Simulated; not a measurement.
# Calculations on C2H3BCl2

**1. Relaxation**

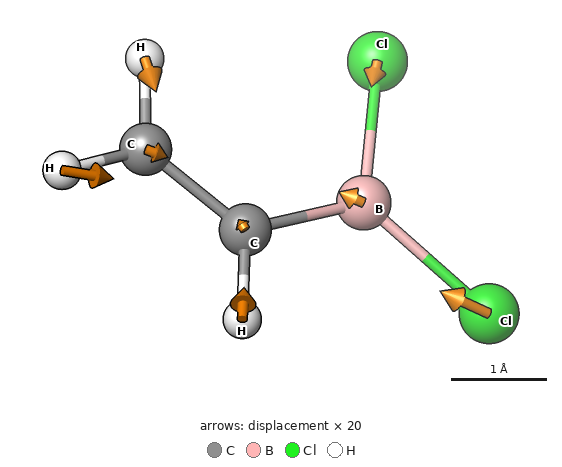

A relaxation of C2H3BCl2. The starting structure is drawn; orange arrows show the displacements, 20 times their true length. The two geometries are superimposed by the best rigid fit.

The picture is a ball-and-stick view, seen at a tilt.

Method: RKS PBE0-D4/def2-TZVP.

Input
```yaml
crystal:
  periodic: [false, false, false]
  atoms:
    - {symbol: C, position_ang: [0.488093, 0.933775, 0.809354]}
    - {symbol: C, position_ang: [-0.059714, -0.263614, 0.497323]}
    - {symbol: B, position_ang: [-0.371301, -0.707915, -0.952984]}
    - {symbol: Cl, position_ang: [-1.091167, -2.288290, -1.262309]}
    - {symbol: Cl, position_ang: [-0.021509, 0.337496, -2.335547]}
    - {symbol: H, position_ang: [0.702525, 1.231134, 1.850003]}
    - {symbol: H, position_ang: [0.742251, 1.661140, 0.019038]}
    - {symbol: H, position_ang: [-0.296977, -0.960926, 1.319421]}
basis:
  gaussian: {orbitals: def2-TZVP}
hamiltonian: {xc: pbe0, dispersion: d4}
relax: {f_tol: 0.005, max_steps: 200}
```

What happened in the run?

Answer. The energy falls by 0.83 kcal/mol in 5 geometry steps. The largest force component goes from 0.58 to 0.0018 eV/Å. The largest moves after the best rigid fit, 0.031 Å, are those of Cl4 and H6. By element the largest moves are Cl 0.031 Å, H 0.031 Å, B 0.015 Å, C 0.013 Å. Among the contacts that change: C1–C2 1.353 → 1.334 Å, C1–H6 1.103 → 1.085 Å, B3–Cl5 1.768 → 1.751 Å, B3–Cl4 1.764 → 1.750 Å. The run took roughly 40 core-seconds on a shared host.

**2. Relaxation**

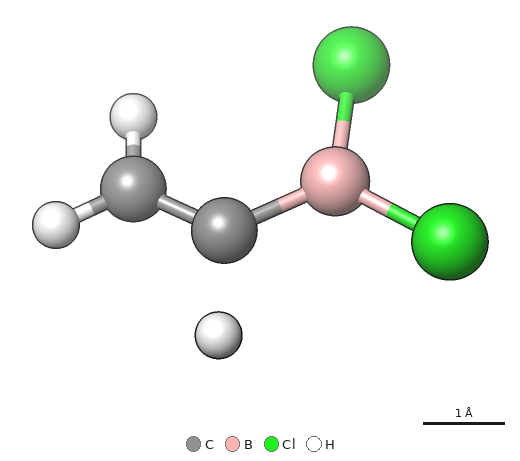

Starting structure of C2H3BCl2. The picture is a ball-and-stick view, seen at a tilt.

Method: RKS PBE0-D4/def2-TZVP.

Input
```yaml
crystal:
  periodic: [false, false, false]
  atoms:
    - {symbol: C, position_ang: [0.484112, 0.923313, 0.802010]}
    - {symbol: C, position_ang: [-0.057768, -0.256781, 0.495643]}
    - {symbol: B, position_ang: [-0.365570, -0.696181, -0.944710]}
    - {symbol: Cl, position_ang: [-1.076716, -2.266818, -1.244401]}
    - {symbol: Cl, position_ang: [-0.026952, 0.330345, -2.322864]}
    - {symbol: H, position_ang: [0.693062, 1.212770, 1.827054]}
    - {symbol: H, position_ang: [0.737714, 1.642960, 0.029878]}
    - {symbol: H, position_ang: [-0.402798, -1.257488, 1.664604]}
basis:
  gaussian: {orbitals: def2-TZVP}
hamiltonian: {xc: pbe0, dispersion: d4}
relax: {f_tol: 0.005, max_steps: 200, constraints: [{distance: [1, 7]}]}
```

Q: Predict the outcome.

A: Over 5 accepted moves (6 points after the start) the energy falls by 3.20 kJ/mol. Largest force component: 0.55 eV/Å at the start, 0.0012 eV/Å at the end. The line search rejected the trial step at point 4 of the run, counted from 0. The largest move after the best rigid fit is that of H8, 0.064 Å. By element the largest moves are H 0.064 Å, C 0.058 Å, Cl 0.047 Å, B 0.026 Å. Near-neighbour distances that change, for instance: C1–C2 1.334 → 1.324 Å, B3–Cl4 1.750 → 1.742 Å, C2–B3 1.537 → 1.531 Å. Among the angles between lasting bonds that change: C1–C2–B3 123.3° → 129.1°.

Step by step:

```csv
step,"E − E(0), kJ/mol","largest force component, eV/Å",note
0,0.00,0.5542,
1,-2.71,0.2415,
2,-3.18,0.0836,
3,-3.18,0.0813,
4,-3.09,0.1028,rejected
5,-3.20,0.0110,
6,-3.20,0.0012,
```

The structure at the end:

```xyz
8

C     0.4908    0.9347    0.8271
C    -0.0437   -0.2180    0.4545
B    -0.3757   -0.7180   -0.9538
Cl   -1.0847   -2.2877   -1.2142
Cl   -0.0441    0.2933   -2.3465
H     0.6858    1.1906    1.8615
H     0.7546    1.6749    0.0744
H    -0.3980   -1.2376    1.6042
```

The end point in the same view:

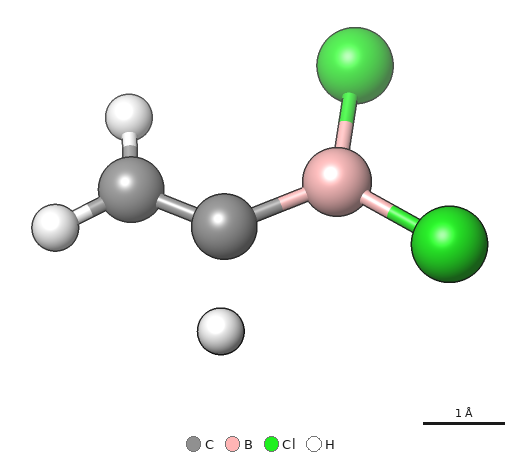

**3. Scan**

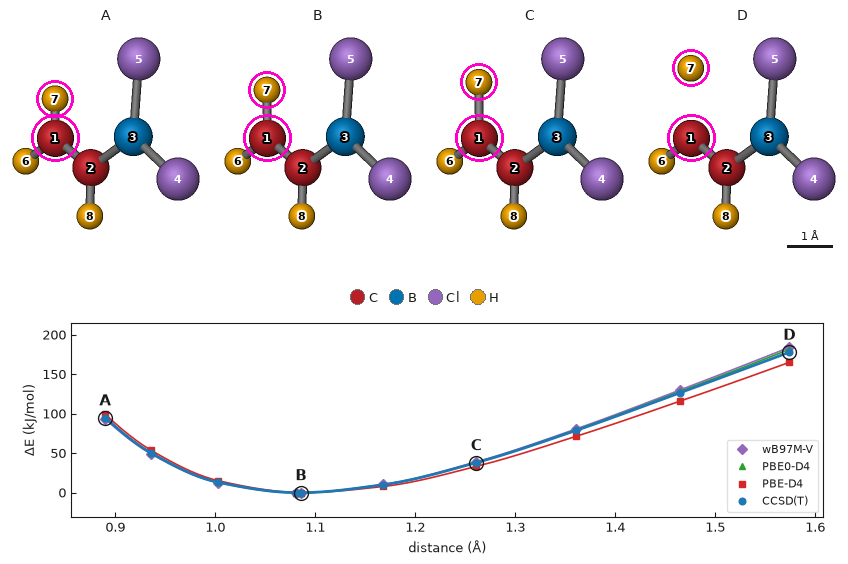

Energy scan for C₂H₃BCl₂, in which the C1–H7 distance is varied, with the rest of the molecule carried along rigidly. The lettered frames are marked on the plot, at the values of CCSD(T). A ball-and-stick model, seen from a free direction. The ringed atoms are those of the scanned coordinate.

Single-point energies from the program with CCSD(T), PBE-D4, PBE0-D4, wB97M-V in the def2-TZVPP basis, on geometries moved rigidly from the minimum at PBE0-D4/def2-TZVP. Coupled cluster with a frozen core. Energies are counted from the PBE0-D4/def2-TZVP minimum geometry at the same level.

**Describe the profile.**

With CCSD(T): the lowest computed point lies at the distance 1.086 Å (0.0 kJ/mol). The end points stand at 94.7 kJ/mol (0.890 Å) and 177.9 kJ/mol (1.574 Å). The curvature at the lowest point is about 35 eV/Å² (5.6 mdyn/Å). The well is steeper on the short side, as for any bond. At 1.574 Å the levels give PBE-D4 165.0 kJ/mol, CCSD(T) 177.9 kJ/mol, PBE0-D4 181.4 kJ/mol, wB97M-V 183.9 kJ/mol. Closest to CCSD(T) there is PBE0-D4. At 0.890 Å to 1.574 Å the mean-field solution behind CCSD(T) isn't stable (a lower one of broken symmetry exists), so those energies are less reliable.

The computed points:

Energies in kJ/mol.

| distance (Å) | CCSD(T) | PBE-D4 | PBE0-D4 | wB97M-V |
| --- | --- | --- | --- | --- |
| 0.890 | 94.7 | 99.0 | 95.2 | 93.1 |
| 0.936 | 49.9 | 53.4 | 50.3 | 48.9 |
| 1.003 | 13.1 | 15.1 | 13.3 | 12.6 |
| 1.081 | 0.0 | 0.1 | 0.0 | 0.0 |
| 1.086 | 0.0 | 0.0 | 0.0 | 0.0 |
| 1.168 | 10.0 | 7.8 | 10.0 | 10.4 |
| 1.261 | 38.0 | 33.2 | 38.2 | 38.9 |
| 1.361 | 78.9 | 71.4 | 79.7 | 80.7 |
| 1.465 | 126.7 | 116.0 | 128.2 | 130.1 |
| 1.574 | 177.9 | 165.0 | 181.4 | 183.9 |

**4. Scan**

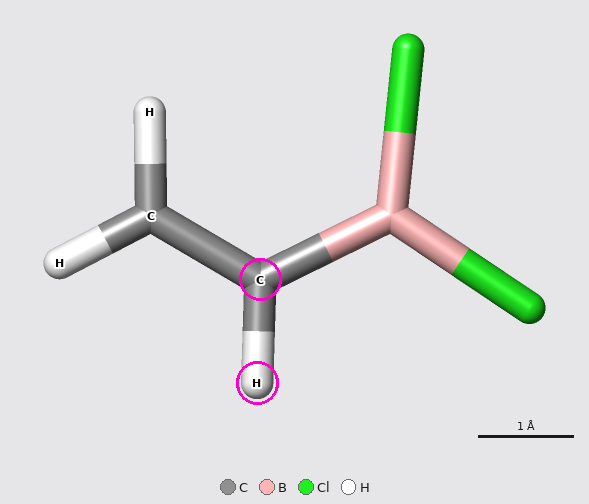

C2H3BCl2: the C2–H8 distance is varied, with all other coordinates relaxed. The picture shows the minimum geometry. The ringed atoms are those of the scanned coordinate. Style: stick. Shown face on.

Levels of theory: r2SCAN-D4, PBE-D4 (def2-TZVPP), on geometries relaxed under the constraint at PBE0-D4/def2-TZVP. Energies are counted from the PBE0-D4/def2-TZVP minimum geometry at the same level.

```xyz
8

C     0.4841    0.9233    0.8020
C    -0.0578   -0.2568    0.4956
B    -0.3656   -0.6962   -0.9447
Cl   -1.0767   -2.2668   -1.2444
Cl   -0.0270    0.3303   -2.3229
H     0.6931    1.2128    1.8271
H     0.7377    1.6430    0.0299
H    -0.2957   -0.9468    1.3017
```

### What energies does the calculation give (the distance: 0.892, 0.938, 1.005, 1.083, 1.087, 1.170, 1.264, 1.363, 1.468, 1.577 Å)?

Energies in kJ/mol.

```
distance (Å)  r2SCAN-D4  PBE-D4
       0.892       92.9    97.2
       0.938       49.2    52.5
       1.005       13.0    14.8
       1.083        0.0     0.1
       1.087        0.0     0.0
       1.170        9.4     7.6
       1.264       36.3    32.5
       1.363       74.9    68.9
       1.468      120.5   111.8
       1.577      169.2   158.2
```

With r2SCAN-D4: the lowest computed point lies at the distance 1.087 Å (0.0 kJ/mol). At the ends of the scan the energy is 92.9 kJ/mol (0.892 Å) and 169.2 kJ/mol (1.577 Å). The curvature at the lowest point is about 34 eV/Å² (5.5 mdyn/Å). The well is steeper on the short side, as for any bond. At 1.577 Å the levels give PBE-D4 158.2 kJ/mol, r2SCAN-D4 169.2 kJ/mol.
